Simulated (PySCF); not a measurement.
## Core-level calculation, with input and output: C₂H₁₁BN₂

The run: core-level calculation of C₂H₁₁BN₂, SMILES CN[BH2-][NH2+]C. Method and program: delta-SCF UKS SCAN, pcX-1 on the ionised atom, pcseg-1 elsewhere, spin-free X2C (PySCF 2.14.0).

Figures and captions count atoms from 1; the log counts them from 0 in places.

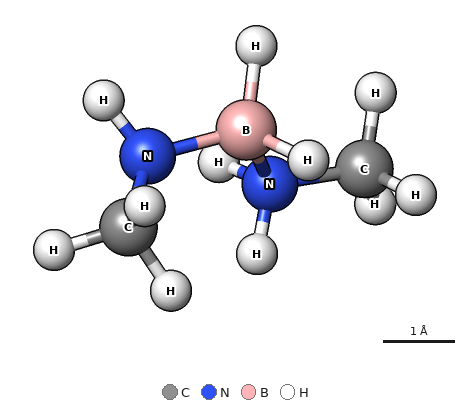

Figure 1. The structure as given in the input (ball-and-stick view, seen at a tilt). Bond lengths as drawn: B–H 1.23 to 1.24 Å, B–N 1.49 to 1.68 Å, C–H 1.10 to 1.11 Å, C–N 1.44 to 1.46 Å and H–N 1.01 to 1.02 Å.

## Input
```
{"job": {"kind": "xps", "basis": "pcX-1"}, "charge": 0, "multiplicity": 1}
C      2.296637    -0.055191    -0.735169
N      1.194211    -0.875703    -0.307531
B      0.196324    -0.364696     0.670929
N     -1.151107     0.063534    -0.227564
C     -2.272608     0.607674     0.532472
H      3.075218     0.122129     0.038627
H      2.807888    -0.479031    -1.618555
H      1.937016     0.944112    -1.034899
H      1.486516    -1.830023    -0.136769
H     -0.242599    -1.226473     1.433339
H      0.483046     0.690754     1.245964
H     -1.409961    -0.779418    -0.742795
H     -0.826632     0.724553    -0.935193
H     -3.139590     0.840445    -0.103403
H     -1.938440     1.517938     1.046985
H     -2.563304    -0.122325     1.299252
```

The first line tells a small driver script what to run in PySCF; the rest is the geometry in Å.

Hardware: 1 CPU thread, shared host.

Launched with:
```bash
OMP_NUM_THREADS=1 python <driver script> task.json out
```

## What the program printed
```
ground state, core basis on atom 0 (C), 135 functions
  cycle   1  E = -217.05289092  |g| = 5.49e-01
  cycle   2  E = -216.95959504  |g| = 8.18e-01
  cycle   3  E = -217.13492947  |g| = 1.20e-01
  cycle   4  E = -217.13810895  |g| = 3.71e-02
  cycle   5  E = -217.13843588  |g| = 1.04e-02
  cycle   6  E = -217.13845579  |g| = 4.79e-03
  cycle   7  E = -217.13846090  |g| = 7.88e-04
  cycle   8  E = -217.13846169  |g| = 3.81e-04
  E(ground) = -217.15065084 Eh
hole in C 1s of atom 0
  cycle   1  E = -205.90541826  |g| = 1.50e+00
  cycle   2  E = -205.24396252  |g| = 1.80e+00
[... 59 cycles left out ...]
  cycle   2  E = -203.27744550  |g| = 2.45e+00
  cycle   3  E = -206.00416234  |g| = 9.03e-01
  cycle   4  E = -206.35105475  |g| = 3.25e-01
  cycle   5  E = -206.39213221  |g| = 1.05e-01
  cycle   6  E = -206.39615566  |g| = 2.65e-02
  cycle   7  E = -206.39654312  |g| = 6.94e-03
  cycle   8  E = -206.39657812  |g| = 2.68e-03
  cycle   9  E = -206.39658361  |g| = 1.82e-03
  cycle  10  E = -206.39658635  |g| = 7.54e-04
  cycle  11  E = -206.39658704  |g| = 2.88e-04
  E(ion) = -206.40825043 Eh   <S^2> = 0.7712   hole on atom = 1.000   binding energy = 292.310 eV
```

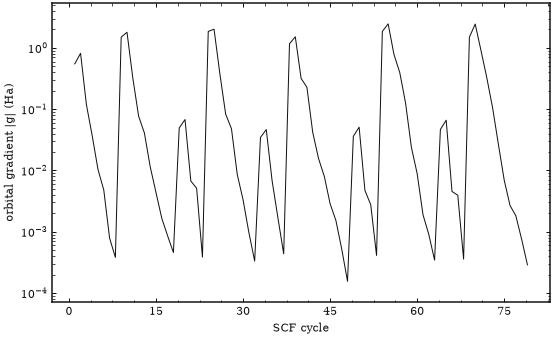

Figure 2. Convergence of the self-consistent field: orbital gradient |g| against the SCF cycle. All cycles printed in the log are drawn one after another.

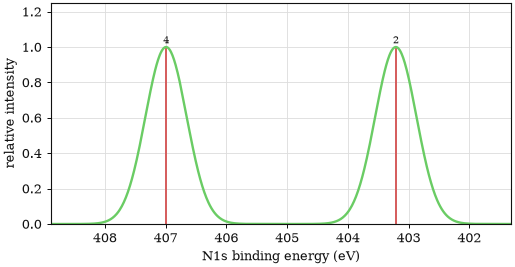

Figure 3. N1s binding energies by ΔSCF of the atoms computed, labelled by atom number, with a Gaussian envelope of 0.8 eV full width. They run from 403.21 eV (atom 2) to 406.99 eV (atom 4).

## Summary

- outcome: converged
- wall time: 32 s
- peak memory: 0.45 GiB

Hardware: one thread of Arm Neoverse V1. The machine was shared with other jobs.
